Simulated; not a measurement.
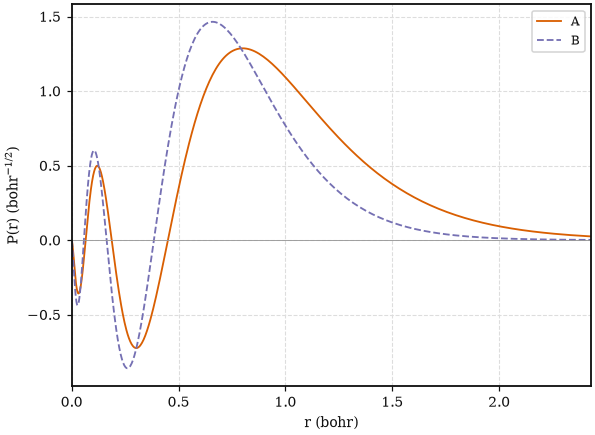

Two nuclei with the same 80 electrons, [Xe] 4f14 5d10 6s2, were computed: Am¹⁵⁺; Rn⁶⁺. Method: scalar-relativistic Kohn-Sham, PBE, spin-polarised, spherical densities, point nucleus; computed with the in-house radial solver.

The plot shows P(r) = r R(r) of the 5p down orbital in both runs (large components where relativistic).

> Assign A and B.

A is Rn⁶⁺ (⟨r⟩ = 0.868 bohr, eigenvalue −197.7 eV); B is Am¹⁵⁺ (⟨r⟩ = 0.692 bohr, eigenvalue −498.0 eV). The larger nuclear charge pulls the orbital in.

Of two timed runs behind this, the shorter took 0.41 s of wall time and the longer 0.43 s, on one thread (processor not recorded).
